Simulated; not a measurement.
The uranium ion U⁸⁰⁺; electrons: [Ne] 3s2. Method: Dirac Kohn-Sham, PBEsol, spin-unpolarised, spherical densities, point nucleus; computed with the in-house radial solver.

Wanted: the number of electrons inside radius r (solid) and the radial density 4πr²ρ (dashed).

The count levels off at 12 electrons. Half of them lie within 0.0482 bohr, 90 % within 0.130 bohr and 99 % within 0.216 bohr. The radial density has a minimum at 0.0197 bohr, where the count stands at 2.2; this parts the shells that the density resolves.

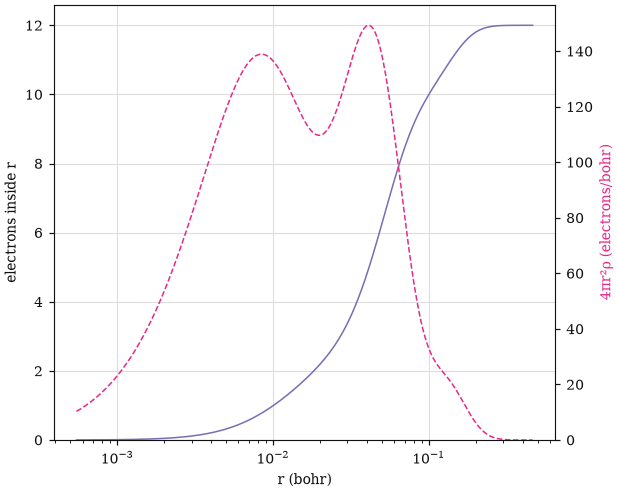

Run time: the run behind this needed 0.07 s of wall time on one thread (processor not recorded).
